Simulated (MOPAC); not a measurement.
# GeHOF (SMILES [OH][Ge][F]) at PM3

Aim: the adiabatic ionisation energy of GeHOF at PM3, from 2 runs. 

The results are computed with MOPAC 23.2.5.

6 further runs of the same task are left out: 6 set aside as unsound or not needed.

### Step 1. Starting point

The species is GeHOF (4 atoms), meant as a singlet with charge 0. SMILES: `[OH][Ge][F]`. All atoms were displaced at random from a relaxed shape. The run starts from this shape.

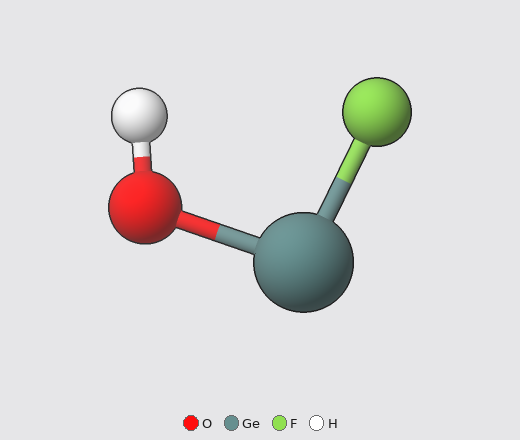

Viewed from a chosen angle; oxygen red, germanium teal, fluorine green, hydrogen white.

### Step 2. A geometry optimisation at PM3

Input file calc.mop:

```
disp gnorm=0.05 mullik bonds cycles=300 pm3 aux(precision=9) threads=1

[OH][Ge][F]
O     -0.818030     0.554677    -0.379258
Ge    -0.388032    -0.680679     0.820915
F      1.329888    -0.757309     0.444340
H     -0.067388     0.834881    -0.919740
```

Started as:

```bash
$ mopac calc.mop
```

calc.out:

```text
MOPAC v23.2.5
PM3 CALCULATION RESULTS
[...]
 *  GNORM      - EXIT WHEN GRADIENT NORM DROPS BELOW 0.050
[...]
           Empirical Formula: H O Ge F  =     4 atoms
      MOLECULAR POINT GROUP   :   Cs
[...]
 CYCLE:     1 TIME:   0.000 TIME LEFT:  2.00D  GRAD.:    54.009 HEAT: -123.6037
[...]
 CYCLE:    15 TIME:   0.000 TIME LEFT:  2.00D  GRAD.:     0.028 HEAT: -125.7698
[...]
     SCF FIELD WAS ACHIEVED
[...]
                              SUM =       -125.76980 KCAL/MOL = FINAL HEAT OF FORMATION
          TOTAL ENERGY            =       -838.94451 EV
          ELECTRONIC ENERGY       =      -1471.27193 EV
          CORE-CORE REPULSION     =        632.32742 EV
          COSMO AREA              =         92.26 SQUARE ANGSTROMS
          COSMO VOLUME            =         78.94 CUBIC ANGSTROMS
          GRADIENT NORM           =          0.02850          =       0.01425 PER ATOM
          IONIZATION POTENTIAL    =         10.537322 EV
          HOMO LUMO ENERGIES (EV) =        -10.537 -0.400
          NO. OF FILLED LEVELS    =          9
          MOLECULAR WEIGHT        =        108.5957         POINT GROUP:  Cs
[...]
                             CARTESIAN COORDINATES
   1    O       -0.781229205     0.546022831    -0.388971644
   2   Ge       -0.389005870    -0.687092266     0.830331918
   3    F        1.325727479    -0.764368109     0.451184498
   4    H       -0.187682312     0.954435243    -0.990671660
           Empirical Formula: H O Ge F  =     4 atoms
      MOLECULAR POINT GROUP   :   Cs
[...]
              NET ATOMIC CHARGES AND DIPOLE CONTRIBUTIONS
  ATOM NO.   TYPE          CHARGE      No. of ELECS.   s-Pop       p-Pop
    1          O          -0.610859        6.6109     1.76505     4.84581
    2         Ge           0.810142        3.1899     1.80282     1.38704
    3          F          -0.406817        7.4068     1.71754     5.68927
    4          H           0.207534        0.7925     0.79247
 DIPOLE           X         Y         Z       TOTAL
 POINT-CHG.    -1.999    -1.831     2.503     3.690
 HYBRID         1.604     1.548    -2.098     3.061
 SUM           -0.395    -0.283     0.405     0.633
[...]
 * JOB ENDED NORMALLY *
[...]
```

It took 0.08 s on 1 thread of Arm Neoverse N1, shared host.

Step by step:

```csv
step,energy from the first frame kept (eV),largest force (eV/Å)
0,0.0000,1.7425
1,-0.0287,0.8350
2,-0.0599,0.4608
3,-0.0819,0.2956
4,-0.0850,0.2595
5,-0.0870,0.1533
6,-0.0888,0.1448
7,-0.0927,0.1023
8,-0.0939,0.0293
9,-0.0939,0.0140
10,-0.0939,0.0235
11,-0.0939,0.0285
12,-0.0939,0.0088
13,-0.0939,0.0063
14,-0.0939,0.0010
```

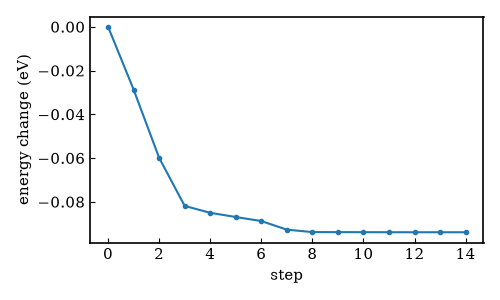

Energy along the run.

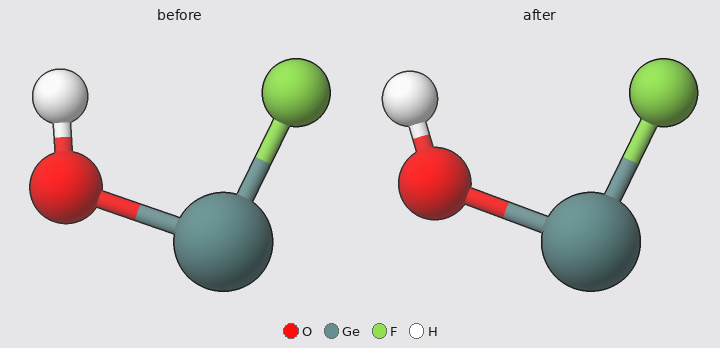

Before and after, at one scale.

After the run. Bond lengths: O1–Ge2 1.778 Å, Ge2–F3 1.758 Å, O1–H4 0.939 Å. Angles: O1–Ge2–F3 95.6°, Ge2–O1–H4 127.0°.

### Step 3. The doublet cation: a structure relaxation at PM3

Input file mol.mop:

```
PM3 CYCLES=300 CHARGE=1 DISP DOUBLET GNORM=0.05 UHF THREADS=1 AUX(PRECISION=6)
FGeHO, PM3

O     -0.781229 1     0.546023 1    -0.388972 1
Ge    -0.389006 1    -0.687092 1     0.830332 1
F      1.325727 1    -0.764368 1     0.451184 1
H     -0.187682 1     0.954435 1    -0.990672 1
```

Started as:

```bash
$ mopac mol.mop
```

mol.out:

```text
MOPAC v23.2.5
PM3 CALCULATION RESULTS
[...]
 *  GNORM      - EXIT WHEN GRADIENT NORM DROPS BELOW 0.050
[...]
           Empirical Formula: H O Ge F  =     4 atoms
      MOLECULAR POINT GROUP   :   Cs
[...]
 CYCLE:     1 TIME:   0.008 TIME LEFT:  2.00D  GRAD.:   121.894 HEAT:  104.6324
[...]
 CYCLE:    21 TIME:   0.008 TIME LEFT:  2.00D  GRAD.:     0.037 HEAT:  94.77176
[...]
     SCF FIELD WAS ACHIEVED
[...]
                              SUM =         94.77176 KCAL/MOL = FINAL HEAT OF FORMATION
          TOTAL ENERGY            =       -829.38092 EV
          ELECTRONIC ENERGY       =      -1445.50806 EV
          CORE-CORE REPULSION     =        616.12714 EV
          COSMO AREA              =         90.90 SQUARE ANGSTROMS
          COSMO VOLUME            =         77.18 CUBIC ANGSTROMS
          GRADIENT NORM           =          0.03732          =       0.01866 PER ATOM
          IONIZATION POTENTIAL    =         17.018099 EV
          ALPHA SOMO LUMO (EV)    =        -17.018 -8.110
          BETA  SOMO LUMO (EV)    =        -18.694 -8.291
          NO. OF ALPHA ELECTRONS  =          9
          NO. OF BETA  ELECTRONS  =          8
          MOLECULAR WEIGHT        =        108.5957         POINT GROUP:  Cs
[...]
                             CARTESIAN COORDINATES
   1    O       -0.966243822     0.558436852    -0.352787162
   2   Ge       -0.285398637    -0.610181341     0.719677051
   3    F        1.349683487    -0.940569446     0.634428298
   4    H       -0.433818072     1.017267765    -0.991338192
           Empirical Formula: H O Ge F  =     4 atoms
      MOLECULAR POINT GROUP   :   Cs
[...]
              NET ATOMIC CHARGES AND DIPOLE CONTRIBUTIONS
  ATOM NO.   TYPE          CHARGE      No. of ELECS.   s-Pop       p-Pop
    1          O          -0.332124        6.3321     1.75881     4.57332
    2         Ge           1.237736        2.7623     1.12045     1.64181
    3          F          -0.173367        7.1734     1.64020     5.53317
    4          H           0.267755        0.7322     0.73225
 DIPOLE           X         Y         Z       TOTAL
 POINT-CHG.    -1.352    -0.118     0.488     1.442
 HYBRID         0.560     0.536    -0.728     1.064
 SUM           -0.792     0.418    -0.240     0.927
[...]
                    (S**2)  =    0.768284
[...]
 * JOB ENDED NORMALLY *
[...]
```

It took 0.1 s on 1 thread of Arm Neoverse N1, shared host.

Steps, from the record of the run:

```csv
step,energy from the first frame kept (eV),largest force (eV/Å)
0,0.0000,4.0905
1,-0.1745,2.9874
2,-0.2386,2.2630
3,-0.3274,0.5553
4,-0.3517,0.5413
5,-0.3669,0.6734
6,-0.3794,0.4731
7,-0.3965,0.4771
8,-0.4174,0.4665
9,-0.4263,0.2929
10,-0.4274,0.0789
11,-0.4275,0.0099
12,-0.4276,0.0079
13,-0.4276,0.0057
14,-0.4276,0.0103
15,-0.4276,0.0076
16,-0.4275,0.0539
17,-0.4276,0.0064
18,-0.4276,0.0062
19,-0.4276,0.0020
20,-0.4276,0.0012
```

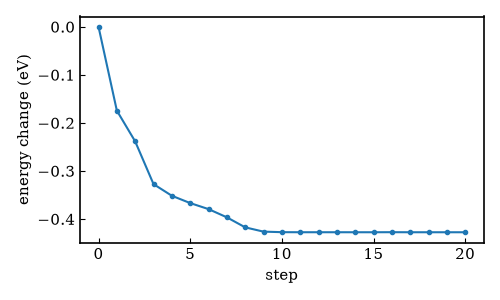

Energy along the run.

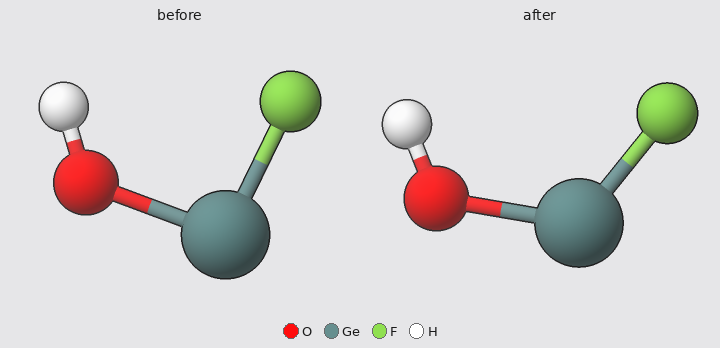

Before and after, at one scale.

After the run. Bond lengths: O1–Ge2 1.726 Å, Ge2–F3 1.670 Å, O1–H4 0.950 Å. Angles: O1–Ge2–F3 119.2°, Ge2–O1–H4 121.6°.

### Step 4. What came out

Level: PM3.

| quantity | value |
| --- | --- |
| run 1, PM3: total energy at the end | -30.83064 Eh |
| run 1, PM3: dipole moment | 0.63 D |
| run 1, PM3: HOMO energy | -10.54 eV |
| run 1, PM3: LUMO energy | -0.40 eV |
| run 1, PM3: HOMO–LUMO gap | 10.14 eV |
| run 1, PM3: heat of formation | -125.8 kcal/mol |
| doublet cation: total energy at the end | -30.47919 Eh |
| doublet cation: HOMO energy (over α and β) | -17.02 eV |
| doublet cation: LUMO energy (over α and β) | -8.29 eV |
| doublet cation: heat of formation | 94.8 kcal/mol |
| doublet cation: ⟨S²⟩ | 0.768 |
| adiabatic ionisation energy (to the doublet cation, no zero-point term) | 9.564 eV |

What this shows: The adiabatic ionisation energy (to the doublet cation, no zero-point term) is 9.56 eV (923 kJ/mol). The optimisation (run 1, PM3) took 14 steps and changed the energy by -0.094 eV. Mulliken charges (run 1, PM3) run from -0.66 on O1 to +0.87 on Ge2. The optimisation (doublet cation) took 20 steps and changed the energy by -0.428 eV.
